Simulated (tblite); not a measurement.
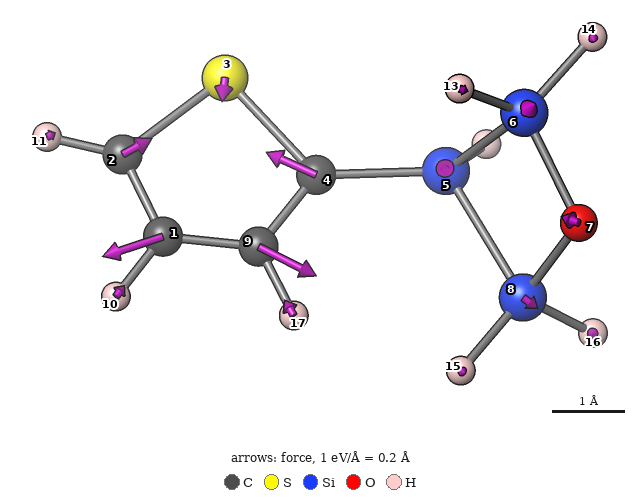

Starting geometry of C₄H₈OSSi₃ with the computed forces as purple arrows. A ball-and-stick model, seen face on.

Theory: tblite, GFN2-xTB geometry optimisation, gas phase. 

Q: Is this structure relaxed? If not, where do the atoms go?

A: It isn't relaxed: the largest force vector, on a C atom, is 4.64 eV/Å. The final displacements have little in common with the starting forces (cosine between the two patterns 0.14). The energy falls by 35.5 kcal/mol in 164 geometry steps. An H atom moves most after the best rigid fit: 1.29 Å. By element the largest moves are H 1.29 Å, S 1.07 Å, C 0.61 Å, Si 0.44 Å, O 0.29 Å. Near-neighbour distances that change, for instance: C–S 1.910 → 1.734 Å, Si–Si 2.215 → 2.348 Å, C–S 1.847 → 1.718 Å, Si–Si 2.238 → 2.349 Å. Bond angles that change, for instance: Si–Si–H 108.6° → 121.2°, Si–O–Si 105.1° → 116.1°, C–Si–H 116.1° → 105.4°. Among other motions, torsion angles change about C–Si by about 50°.

The GFN2-xTB geometry optimisation behind this (17 atoms in its input) took 3.2 s of wall time on one thread of Arm Neoverse N1, with a peak memory of 0.18 GiB. The host was shared with other jobs.
